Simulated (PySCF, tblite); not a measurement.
# AlH2Cl: changes of charge

Aim: compute the changes of charge of AlH2Cl (`[AlH2][Cl]`).

Computed with tblite 0.8.0 and PySCF 2.14.0 and routines of our own; the level stands in each step. Atoms count from 0.

## 1. The starting structure

4 atoms, charge 0, multiplicity 1; geometry from: start built from the parent or by distance geometry.

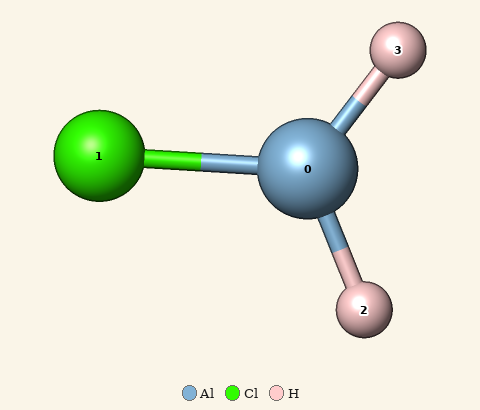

The starting geometry (aluminium light blue, chlorine green, hydrogen pink); sticks join atoms by distance alone.

## 2. Relaxing the molecule with GFN2-xTB

Job settings and geometry (Å):

```
{"job": {"kind": "relax", "xc": "GFN2-xTB", "basis": "xTB"}, "charge": 0, "multiplicity": 1}
Al    -0.152100    -0.028300    -0.201800
Cl     2.009300    -0.119900    -0.572500
H     -0.866200     1.338500    -0.639100
H     -0.970600    -1.180700     0.496100
```

Command:

```
> OMP_NUM_THREADS=1 python redox_run.py task.json out
```

One launch serves the whole session: the jobs run in the order shown.

Standard output:

```text
step      E/eV     max force
  0    -182.35006    2.145
  1    -182.46026    1.715
  2    -182.52014    2.537
  3    -182.59150    0.549
  4    -182.60615    0.476
  5    -182.62042    0.342
  6    -182.62298    0.145
  7    -182.62373    0.081
  8    -182.62396    0.077
  9    -182.62506    0.148
 10    -182.62580    0.138
 11    -182.62629    0.073
 12    -182.62643    0.040
 13    -182.62648    0.033
 14    -182.62652    0.029
 15    -182.62657    0.028
 16    -182.62661    0.023
 17    -182.62663    0.013
 18    -182.62663    0.007
```

Along the way:

```csv
step,energy from step 0 (eV),largest force (eV/Å)
0,0.0000,2.1449
1,-0.1102,1.7147
2,-0.1701,2.5368
3,-0.2414,0.5487
4,-0.2561,0.4760
5,-0.2704,0.3418
6,-0.2729,0.1445
7,-0.2737,0.0808
8,-0.2739,0.0765
9,-0.2750,0.1484
10,-0.2757,0.1377
11,-0.2762,0.0734
12,-0.2764,0.0401
13,-0.2764,0.0330
14,-0.2765,0.0295
15,-0.2765,0.0277
16,-0.2765,0.0227
17,-0.2766,0.0128
18,-0.2766,0.0066
```

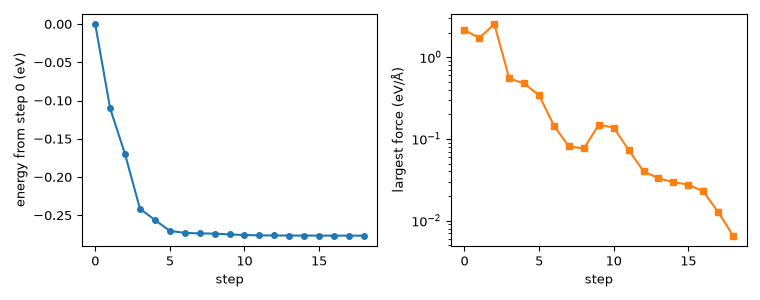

Energy and force, step by step.

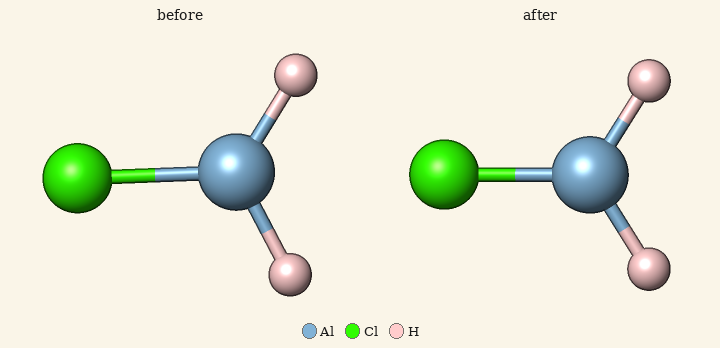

The geometry before (left) and after (right).

Distances of close pairs at the start and the end, largest changes first:

```csv
bond,before (Å),after (Å),change (Å)
Al0–Cl1,2.195,2.014,-0.181
Al0–H2,1.603,1.537,-0.066
Al0–H3,1.576,1.537,-0.039
```

The final coordinates are the input of the step that follows.

## 3. Infrared spectrum with GFN2-xTB

Job settings and geometry (Å):

```
{"job": {"kind": "ir", "xc": "GFN2-xTB", "basis": "xTB"}, "charge": 0, "multiplicity": 1}
Al    -0.089918     0.009737    -0.214640
Cl     1.891058    -0.155689    -0.538075
H     -0.876616     1.269295    -0.611952
H     -0.904056    -1.113798     0.447319
```

Standard output:

```text
mode    cm-1     km/mol
  1     399.4     64.18
  2     576.7      6.11
  3     615.3    114.02
  4     812.3    511.12
  5    1827.9    365.87
  6    1836.0     96.67
ZPE 36.292  H(298)-E 48.078  G(298)-E -27.283 kJ/mol  S 252.76 J/(mol K)
```

Which atoms move in the most intense modes:

```csv
cm⁻¹,km/mol,atoms
399,64.2,"H2 44 %, H3 44 %"
577,6.1,"Al0 47 %, Cl1 45 %"
615,114.0,"H3 43 %, H2 43 %, Al0 13 %"
812,511.1,"H3 45 %, H2 45 %"
1828,365.9,"H3 48 %, H2 46 %"
1836,96.7,"H2 50 %, H3 48 %"
```

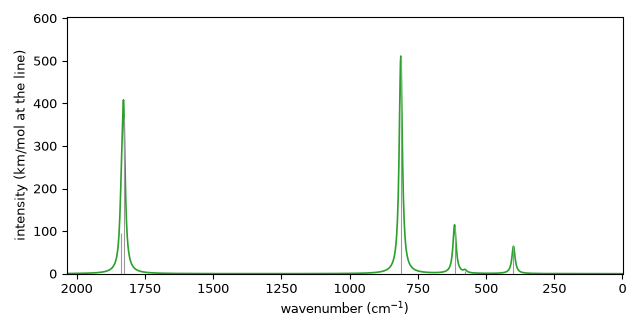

The infrared spectrum from these modes, unscaled. Lines are broadened to a width of 14 cm⁻¹ (Lorentzian).

## 4. Relaxing the molecule at PBE0-D3(BJ)/ma-def2-SVP

Job settings and geometry (Å):

```
{"job": {"xc": "PBE0", "basis": "ma-def2-SVP", "d3": "d3bj", "grid": 1, "kind": "geom"}, "charge": 0, "multiplicity": 1}
Al    -0.089918     0.009737    -0.214640
Cl     1.891058    -0.155689    -0.538075
H     -0.876616     1.269295    -0.611952
H     -0.904056    -1.113798     0.447319
```

Standard output:

```text
step   0  E = -703.38842576  max force = 0.037516
step   1  E = -703.39412061  max force = 0.005311
step   2  E = -703.39425951  max force = 0.000335
step   3  E = -703.39425968  max force = 0.000134
optimisation converged
```

Wall time 1.9 s (1 thread of Arm Neoverse V2, shared host).

Step by step:

```csv
step,energy from step 0 (eV),largest force component (eV/Å)
0,0.0000,1.9292
1,-0.1550,0.2731
2,-0.1587,0.0172
3,-0.1587,0.0069
```

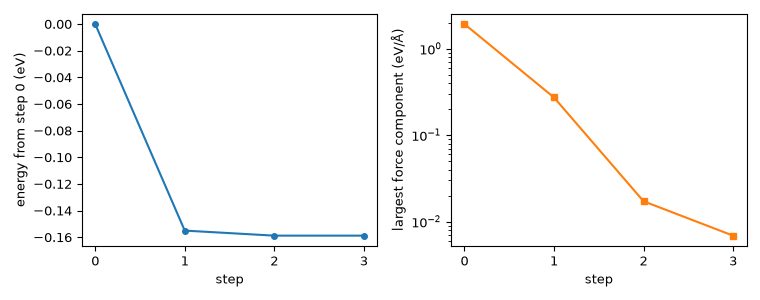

Energy and largest force along the relaxation.

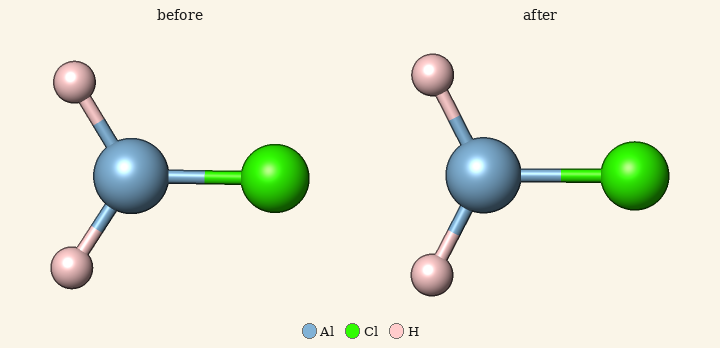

Before and after, at one scale.

Distances of close pairs at the start and the end, largest changes first:

```csv
bond,before (Å),after (Å),change (Å)
Al0–Cl1,2.014,2.119,+0.105
Al0–H2,1.537,1.578,+0.041
Al0–H3,1.537,1.577,+0.040
```

The end geometry stands in the next job.

```csv
at the end point,value
point group (found at 0.08 Å tolerance),C2v
"rotational constants (GHz, main isotopes)","127.0, 6.692, 6.357"
dipole moment (D),1.71
```

## 5. Harmonic vibrations (AlH₂Cl): PBE0-D3(BJ)/ma-def2-SVP

Job settings and geometry (Å):

```
{"job": {"xc": "PBE0", "basis": "ma-def2-SVP", "d3": "d3bj", "grid": 2, "kind": "hessian"}, "charge": 0, "multiplicity": 1}
Al    -0.166984     0.018299    -0.201000
Cl     1.918402    -0.176466    -0.521535
H     -0.843030     1.366667    -0.664816
H     -0.903208    -1.199511     0.479745
```

Standard output:

```text
coarse grid: 4488 points
cycle   1  E = -703.2971546446  dE = -1.229e-01  |g| = 2.361e-01  |ddm| = 1.767e+00
cycle   2  E = -703.2974016175  dE = -2.470e-04  |g| = 2.471e-01  |ddm| = 6.345e-01
cycle   3  E = -703.3161004013  dE = -1.870e-02  |g| = 1.594e-02  |ddm| = 3.434e-01
cycle   4  E = -703.3161946394  dE = -9.424e-05  |g| = 2.493e-03  |ddm| = 3.210e-02
cycle   5  E = -703.3161968719  dE = -2.233e-06  |g| = 2.597e-04  |ddm| = 4.645e-03
final grid: 34384 points
cycle   6  E = -703.3942488232  dE = -2.659e-06  |g| = 1.554e-03  |ddm| = 6.493e-03
cycle   7  E = -703.3942488543  dE = -3.108e-08  |g| = 1.529e-03  |ddm| = 3.699e-03
cycle   8  E = -703.3942495083  dE = -6.540e-07  |g| = 9.322e-05  |ddm| = 1.894e-03
cycle   9  E = -703.3942495112  dE = -2.872e-09  |g| = 9.800e-06  |ddm| = 1.464e-04
cycle  10  E = -703.3942495112  dE = -3.570e-11  |g| = 1.243e-06  |ddm| = 1.725e-05
converged SCF energy = -703.3942495112

mode    cm-1
  1     509.6
  2     518.5
  3     603.6
  4     774.2
  5    1975.2
  6    1993.8
ZPE 38.130  H(298)-E 49.814  G(298)-E -25.751 kJ/mol  S 253.45 J/(mol K)
```

Wall time 6.8 s (1 thread of Arm Neoverse V2, shared host); peak memory 0.62 GiB.

Zero-point energy 38.13 kJ/mol (xTB gave 36.29).

## 6. Single point (AlH₂Cl): wB97X-D3(BJ)/ma-def2-TZVP

Geometry: PBE0-D3(BJ)/ma-def2-SVP.

Job settings and geometry (Å):

```
{"job": {"kind": "sp", "xc": "wB97X", "basis": "ma-def2-TZVP", "d3": "d3bj", "grid": 2}, "charge": 0, "multiplicity": 1}
Al    -0.166984     0.018299    -0.201000
Cl     1.918402    -0.176466    -0.521535
H     -0.843030     1.366667    -0.664816
H     -0.903208    -1.199511     0.479745
```

Standard output:

```text
coarse grid: 4488 points
cycle   1  E = -703.9119932163  dE = -1.714e-01  |g| = 2.794e-01  |ddm| = 1.413e+00
cycle   2  E = -703.9325747341  dE = -2.058e-02  |g| = 1.948e-01  |ddm| = 4.548e-01
cycle   3  E = -703.9403704687  dE = -7.796e-03  |g| = 2.118e-02  |ddm| = 1.612e-01
cycle   4  E = -703.9405573868  dE = -1.869e-04  |g| = 5.973e-03  |ddm| = 3.310e-02
cycle   5  E = -703.9405789568  dE = -2.157e-05  |g| = 1.065e-03  |ddm| = 1.266e-02
cycle   6  E = -703.9405795123  dE = -5.555e-07  |g| = 2.766e-04  |ddm| = 1.946e-03
final grid: 34384 points
cycle   7  E = -703.9374390927  dE = -1.096e-05  |g| = 4.608e-03  |ddm| = 8.894e-03
cycle   8  E = -703.9374400822  dE = -9.895e-07  |g| = 2.254e-03  |ddm| = 3.030e-03
cycle   9  E = -703.9374405539  dE = -4.717e-07  |g| = 1.551e-04  |ddm| = 1.392e-03
cycle  10  E = -703.9374405589  dE = -4.971e-09  |g| = 3.495e-05  |ddm| = 1.352e-04
converged SCF energy = -703.9374405589
```

Run time: 0.81 s. Hardware: 1 thread of Arm Neoverse V2, shared host.

## 7. Single point (AlH2Cl+ (doublet)): wB97X-D3(BJ)/ma-def2-TZVP

Geometry: PBE0-D3(BJ)/ma-def2-SVP, that of another charge or spin state.

Job settings and geometry (Å):

```
{"job": {"kind": "sp", "xc": "wB97X", "basis": "ma-def2-TZVP", "d3": "d3bj", "grid": 2}, "charge": 1, "multiplicity": 2}
Al    -0.166984     0.018299    -0.201000
Cl     1.918402    -0.176466    -0.521535
H     -0.843030     1.366667    -0.664816
H     -0.903208    -1.199511     0.479745
```

Standard output:

```text
final grid: 34384 points
cycle   1  E = -703.5163967717  dE = -1.900e-02  |g| = 8.676e-02  |ddm| = 2.551e-01
cycle   2  E = -703.5181342819  dE = -1.738e-03  |g| = 6.569e-02  |ddm| = 1.221e-01
cycle   3  E = -703.5198107663  dE = -1.676e-03  |g| = 9.137e-03  |ddm| = 5.153e-02
cycle   4  E = -703.5199255534  dE = -1.148e-04  |g| = 4.896e-03  |ddm| = 1.530e-02
cycle   5  E = -703.5199612541  dE = -3.570e-05  |g| = 1.368e-03  |ddm| = 9.847e-03
cycle   6  E = -703.5199669957  dE = -5.742e-06  |g| = 7.238e-04  |ddm| = 3.787e-03
cycle   7  E = -703.5199698283  dE = -2.833e-06  |g| = 6.324e-04  |ddm| = 2.299e-03
cycle   8  E = -703.5199722858  dE = -2.458e-06  |g| = 3.120e-04  |ddm| = 3.031e-03
cycle   9  E = -703.5199732212  dE = -9.354e-07  |g| = 5.146e-05  |ddm| = 3.162e-03
cycle  10  E = -703.5199732272  dE = -6.000e-09  |g| = 2.746e-05  |ddm| = 1.589e-04
converged SCF energy = -703.5199732272
```

Run time: 1.7 s. Hardware: 1 thread of Arm Neoverse V2, shared host.

## 8. Optimising the geometry at PBE0-D3(BJ)/ma-def2-SVP

This step treats AlH₂Cl+ (doublet), labelled `[AlH2][Cl+]` (the label fixes atoms and charge, not where charge and spin sit).

Job settings and geometry (Å):

```
{"job": {"xc": "PBE0", "basis": "ma-def2-SVP", "d3": "d3bj", "grid": 1, "kind": "geom"}, "charge": 1, "multiplicity": 2}
Al     0.112110    -0.006502    -0.255466
Cl     2.062124    -0.188501    -0.565107
H     -1.049314     1.069048    -0.489263
H     -1.099271    -0.855511     0.356522
```

Standard output:

```text
step   0  E = -702.99505257  max force = 0.019682
step   1  E = -702.99793188  max force = 0.004709
step   2  E = -702.99808640  max force = 0.000642
step   3  E = -702.99809892  max force = 0.000325
optimisation converged
```

It took 3 s on 1 thread of Arm Neoverse V2, shared host.

Step by step:

```csv
step,energy from step 0 (eV),largest force component (eV/Å)
0,0.0000,1.0121
1,-0.0784,0.2421
2,-0.0826,0.0330
3,-0.0829,0.0167
```

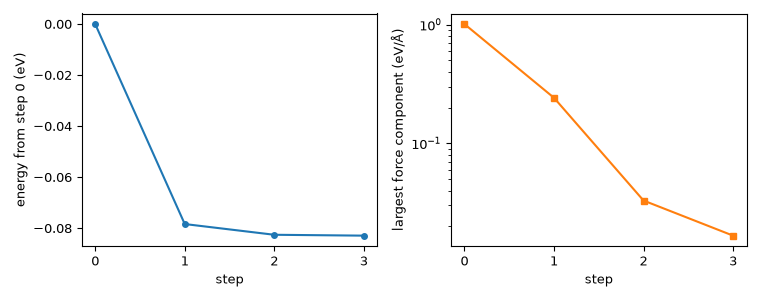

Energy and largest force along the relaxation.

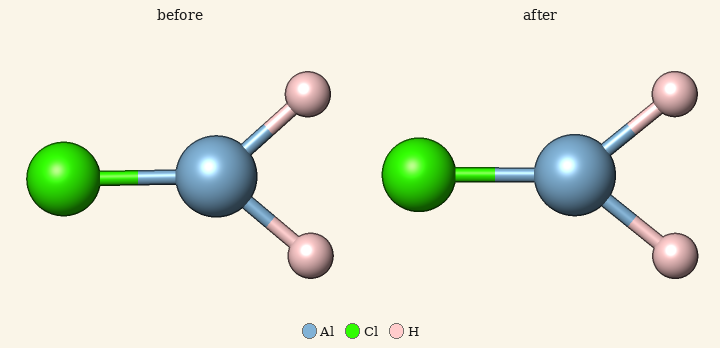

Before and after, at one scale.

Close pairs (by a distance rule), those that changed most:

```csv
bond,before (Å),after (Å),change (Å)
Al0–H2,1.600,1.673,+0.073
Al0–H3,1.601,1.673,+0.072
Al0–Cl1,1.983,2.023,+0.040
```

The next job starts from the end point, and lists it.

```csv
at the end point,value
point group (found at 0.08 Å tolerance),C2v
"rotational constants (GHz, main isotopes)","226.1, 6.833, 6.632"
⟨S²⟩,0.764
```

## 9. Harmonic vibrations (AlH₂Cl+ (doublet), [AlH2][Cl+]): PBE0-D3(BJ)/ma-def2-SVP

Job settings and geometry (Å):

```
{"job": {"xc": "PBE0", "basis": "ma-def2-SVP", "d3": "d3bj", "grid": 2, "kind": "hessian"}, "charge": 1, "multiplicity": 2}
Al     0.147806    -0.009666    -0.261493
Cl     2.138027    -0.227041    -0.551191
H     -1.092000     1.087734    -0.500976
H     -1.170135    -0.834309     0.357065
```

Standard output:

```text
coarse grid: 4488 points
cycle   1  E = -702.8746873906  dE =  3.307e-01  |g| = 2.137e-01  |ddm| = 1.323e+00
cycle   2  E = -702.8196226942  dE =  5.506e-02  |g| = 3.592e-01  |ddm| = 8.776e-01
cycle   3  E = -702.9185457576  dE = -9.892e-02  |g| = 4.609e-02  |ddm| = 5.222e-01
cycle   4  E = -702.9199446163  dE = -1.399e-03  |g| = 1.317e-02  |ddm| = 6.650e-02
cycle   5  E = -702.9201391692  dE = -1.946e-04  |g| = 3.878e-03  |ddm| = 2.902e-02
cycle   6  E = -702.9201661318  dE = -2.696e-05  |g| = 9.839e-04  |ddm| = 1.275e-02
cycle   7  E = -702.9201688371  dE = -2.705e-06  |g| = 1.948e-04  |ddm| = 4.739e-03
final grid: 34384 points
cycle   8  E = -702.9980905154  dE = -2.184e-06  |g| = 1.473e-03  |ddm| = 5.847e-03
cycle   9  E = -702.9980897588  dE =  7.566e-07  |g| = 1.833e-03  |ddm| = 4.039e-03
cycle  10  E = -702.9980918368  dE = -2.078e-06  |g| = 1.079e-04  |ddm| = 2.392e-03
cycle  11  E = -702.9980918457  dE = -8.875e-09  |g| = 2.376e-05  |ddm| = 1.609e-04
cycle  12  E = -702.9980918471  dE = -1.401e-09  |g| = 7.478e-06  |ddm| = 9.079e-05
cycle  13  E = -702.9980918473  dE = -1.301e-10  |g| = 1.107e-06  |ddm| = 3.251e-05
cycle  14  E = -702.9980918473  dE = -2.501e-12  |g| = 3.420e-07  |ddm| = 3.787e-06
converged SCF energy = -702.9980918473

mode    cm-1
  1     147.4
  2     321.1
  3     481.7
  4     620.4
  5    1187.5
  6    1635.6
ZPE 26.279  H(298)-E 40.002  G(298)-E -40.505 kJ/mol  S 270.02 J/(mol K)
```

It took 13 s on 1 thread of Arm Neoverse V2, shared host; peak memory 0.66 GiB.

Zero-point energy 26.28 kJ/mol (xTB gave 31.04).

## 10. Single point (AlH₂Cl): wB97X-D3(BJ)/ma-def2-TZVP

Geometry: PBE0-D3(BJ)/ma-def2-SVP, that of another charge or spin state.

Job settings and geometry (Å):

```
{"job": {"kind": "sp", "xc": "wB97X", "basis": "ma-def2-TZVP", "d3": "d3bj", "grid": 2}, "charge": 0, "multiplicity": 1}
Al     0.147806    -0.009666    -0.261493
Cl     2.138027    -0.227041    -0.551191
H     -1.092000     1.087734    -0.500976
H     -1.170135    -0.834309     0.357065
```

Standard output:

```text
coarse grid: 4488 points
cycle   1  E = -703.8713653351  dE = -9.746e-02  |g| = 2.701e-01  |ddm| = 1.513e+00
cycle   2  E = -703.8917747775  dE = -2.041e-02  |g| = 1.678e-01  |ddm| = 4.271e-01
cycle   3  E = -703.8976674353  dE = -5.893e-03  |g| = 2.281e-02  |ddm| = 1.444e-01
cycle   4  E = -703.8979159832  dE = -2.485e-04  |g| = 6.609e-03  |ddm| = 3.494e-02
cycle   5  E = -703.8979513958  dE = -3.541e-05  |g| = 1.853e-03  |ddm| = 1.498e-02
cycle   6  E = -703.8979534021  dE = -2.006e-06  |g| = 4.539e-04  |ddm| = 3.532e-03
final grid: 34384 points
cycle   7  E = -703.8946372076  dE = -1.132e-05  |g| = 4.799e-03  |ddm| = 1.050e-02
cycle   8  E = -703.8946383263  dE = -1.119e-06  |g| = 2.353e-03  |ddm| = 3.280e-03
cycle   9  E = -703.8946388420  dE = -5.157e-07  |g| = 1.565e-04  |ddm| = 1.475e-03
cycle  10  E = -703.8946388474  dE = -5.450e-09  |g| = 3.704e-05  |ddm| = 1.469e-04
converged SCF energy = -703.8946388474
```

It took 0.8 s on 1 thread of Arm Neoverse V2, shared host.

## 11. Single point (AlH2Cl+ (doublet), [AlH2][Cl+]): wB97X-D3(BJ)/ma-def2-TZVP

Geometry: PBE0-D3(BJ)/ma-def2-SVP.

Job settings and geometry (Å):

```
{"job": {"kind": "sp", "xc": "wB97X", "basis": "ma-def2-TZVP", "d3": "d3bj", "grid": 2}, "charge": 1, "multiplicity": 2}
Al     0.147806    -0.009666    -0.261493
Cl     2.138027    -0.227041    -0.551191
H     -1.092000     1.087734    -0.500976
H     -1.170135    -0.834309     0.357065
```

Standard output:

```text
final grid: 34384 points
cycle   1  E = -703.5309486333  dE = -3.003e-02  |g| = 6.245e-02  |ddm| = 2.811e-01
cycle   2  E = -703.5331307762  dE = -2.182e-03  |g| = 4.571e-02  |ddm| = 9.529e-02
cycle   3  E = -703.5340908738  dE = -9.601e-04  |g| = 8.805e-03  |ddm| = 3.773e-02
cycle   4  E = -703.5342634551  dE = -1.726e-04  |g| = 3.586e-03  |ddm| = 1.890e-02
cycle   5  E = -703.5342976060  dE = -3.415e-05  |g| = 1.162e-03  |ddm| = 9.174e-03
cycle   6  E = -703.5343029693  dE = -5.363e-06  |g| = 4.369e-04  |ddm| = 4.105e-03
cycle   7  E = -703.5343035753  dE = -6.060e-07  |g| = 1.616e-04  |ddm| = 1.233e-03
cycle   8  E = -703.5343036881  dE = -1.128e-07  |g| = 4.828e-05  |ddm| = 5.672e-04
cycle   9  E = -703.5343036977  dE = -9.584e-09  |g| = 1.165e-05  |ddm| = 1.816e-04
converged SCF energy = -703.5343036977
```

Run time: 1.6 s. Hardware: 1 thread of Arm Neoverse V2, shared host.

## 12. Single point (AlH2Cl− (doublet)): wB97X-D3(BJ)/ma-def2-TZVP

Geometry: PBE0-D3(BJ)/ma-def2-SVP, that of another charge or spin state.

Job settings and geometry (Å):

```
{"job": {"kind": "sp", "xc": "wB97X", "basis": "ma-def2-TZVP", "d3": "d3bj", "grid": 2}, "charge": -1, "multiplicity": 2}
Al    -0.166984     0.018299    -0.201000
Cl     1.918402    -0.176466    -0.521535
H     -0.843030     1.366667    -0.664816
H     -0.903208    -1.199511     0.479745
```

Standard output:

```text
final grid: 34384 points
cycle   1  E = -703.9379645566  dE = -8.256e-03  |g| = 5.014e-02  |ddm| = 2.261e-01
cycle   2  E = -703.9389672869  dE = -1.003e-03  |g| = 3.216e-02  |ddm| = 7.531e-02
cycle   3  E = -703.9393931756  dE = -4.259e-04  |g| = 3.567e-03  |ddm| = 2.034e-02
cycle   4  E = -703.9394348193  dE = -4.164e-05  |g| = 2.055e-03  |ddm| = 1.568e-02
cycle   5  E = -703.9394574764  dE = -2.266e-05  |g| = 1.066e-03  |ddm| = 1.612e-02
cycle   6  E = -703.9394674130  dE = -9.937e-06  |g| = 4.267e-04  |ddm| = 1.536e-02
cycle   7  E = -703.9394693360  dE = -1.923e-06  |g| = 1.208e-04  |ddm| = 8.801e-03
cycle   8  E = -703.9394694682  dE = -1.323e-07  |g| = 3.868e-05  |ddm| = 2.314e-03
cycle   9  E = -703.9394694752  dE = -6.986e-09  |g| = 1.002e-05  |ddm| = 4.642e-04
converged SCF energy = -703.9394694752
```

It took 1.7 s on 1 thread of Arm Neoverse V2, shared host.

(Part 1 of 4 ends here.)
